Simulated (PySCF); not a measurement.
# Run report: CoOF, frequency calculation

CoOF, computed with RKS-based PBE0, Co def2-TZVP, O def2-TZVP, F def2-TZVP; non-relativistic Hamiltonian; density fitting (PySCF 2.14.0).

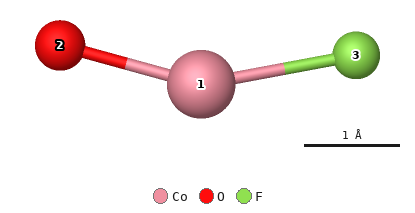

Fig. 1: The structure as given in the input (ball-and-stick view, seen at a tilt; atoms are numbered from 1 in the order of the input). Sticks mark near contacts. Bond lengths as drawn: Co–F 1.68 Å and Co–O 1.54 Å.

**The input**
```python
from pyscf import gto, scf, dft
mol = gto.M(atom='''
Co     0.000000     0.142986    -0.079386
O      0.000000    -0.273197    -1.562730
F     -0.000000    -0.218194     1.562365''',
    basis={'Co': 'def2-TZVP', 'O': 'def2-TZVP', 'F': 'def2-TZVP'},
    charge=0, spin=0)
mf = dft.RKS(mol, xc='PBE0')
mf.grids.atom_grid = (75, 302)
aux = {'Co': 'def2-universal-JKFIT', 'O': 'def2-universal-JKFIT', 'F': 'def2-universal-JKFIT'}
mf = mf.density_fit(auxbasis=aux)
mf.conv_tol = 1e-09
mf.diis_space = 10
mf.max_cycle = 60
mf.verbose = 4
mf.kernel()
```

The script is an equivalent of the set-up of the self-consistent field. The run itself was carried out by a driver, which started from the orbitals of the step before it where there was one and computed the further properties.

Machine: 2 threads of Arm Neoverse V2, 24 GiB of memory available, shared host.

Launched with:
```bash
OMP_NUM_THREADS=2 python axn.py task.json out
```

**The program's output**
```
init E= -1557.42838377767
  HOMO = -0.312017024509608  LUMO = -0.181600812638561  gap/eV = 3.54881
cycle= 1 E= -1557.42838377768  delta_E= -1.59e-11  |g|= 1.39e-05  |ddm|= 1.13e-05
  HOMO = -0.312015085422592  LUMO = -0.181598072740693  gap/eV = 3.54883
cycle= 2 E= -1557.42838377686  delta_E= 8.19e-10  |g|= 8.47e-05  |ddm|= 2.81e-05
  HOMO = -0.312016542069304  LUMO = -0.181600165325085  gap/eV = 3.54881
cycle= 3 E= -1557.42838377772  delta_E= -8.58e-10  |g|= 3.32e-06  |ddm|= 2.37e-05
  HOMO = -0.312016698619351  LUMO = -0.181600350461149  gap/eV = 3.54881
cycle= 4 E= -1557.42838377772  delta_E= 2.96e-12  |g|= 1.83e-06  |ddm|= 3.69e-06
  HOMO = -0.312016590250665  LUMO = -0.181600235645085  gap/eV = 3.54881
Extra cycle  E= -1557.42838377774  delta_E= -1.75e-11  |g|= 2.46e-06  |ddm|= 7.63e-06
converged SCF energy = -1557.42838377774
```

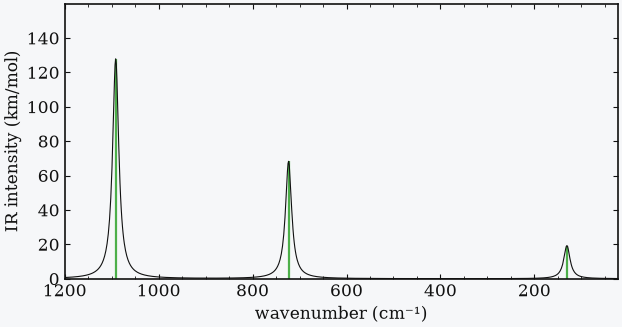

Fig. 2: Harmonic infrared spectrum, unscaled: sticks (degenerate modes added up, dark ones marked on the axis) with a Lorentzian envelope of 16 cm⁻¹ full width, scaled to the tallest stick. 3 modes from 131 to 1091 cm⁻¹, none imaginary. The strongest line is at 1091 cm⁻¹ (128 km/mol). All modes, in cm⁻¹ (km/mol): 131 (19.3), 723 (68), 1091 (128).

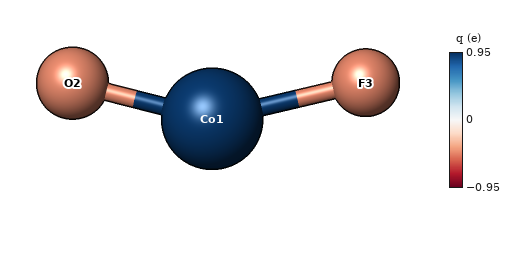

Fig. 3: Mulliken charges, as the colour of each atom (ball-and-stick view, seen at a tilt; atoms are numbered from 1 in the order of the input). By element: Co +0.91, O −0.45 and F −0.46 e.

**Key numbers**

- outcome: converged
- total energy: −1557.428384 hartree
- HOMO: −8.49 eV
- LUMO: −4.94 eV
- zero-point energy: 0.004432 hartree
- dipole moment: 1.17 D
- wavenumbers, lowest and highest: 131 and 1091 cm⁻¹
- wall time: 37 s (CPU time 68 s)
- peak memory: 0.97 GiB
